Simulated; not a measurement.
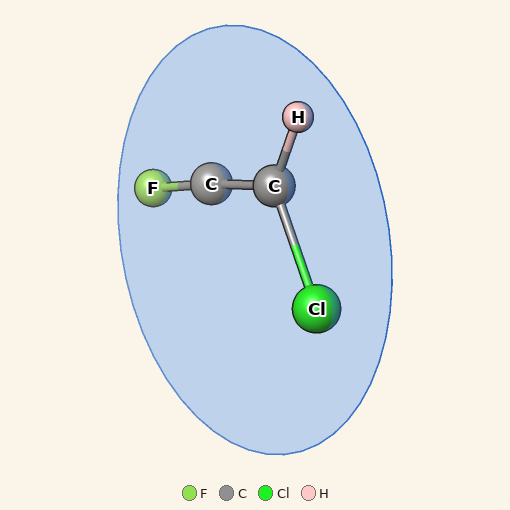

All proper rotation axes (lines) and mirror planes (discs) of the structure are drawn in. Atoms fade into the background with distance from the viewer. The species has charge +1 and is a spin singlet. Computed geometry: PBE-D4/def2-SVP optimisation. No frequency run is at hand to confirm it as a minimum.

Name the symmetry elements and the point group.

It has 1 mirror plane. Point group Cs. The group has 2 operations. The geometry is achiral, and symmetry allows a dipole moment.

Time and hardware: the calculation behind this (5 atoms in its input) took 8.5 s on 2 threads of Intel Xeon Platinum 8259CL. The host was shared, so the time is rough. The program was a development build.
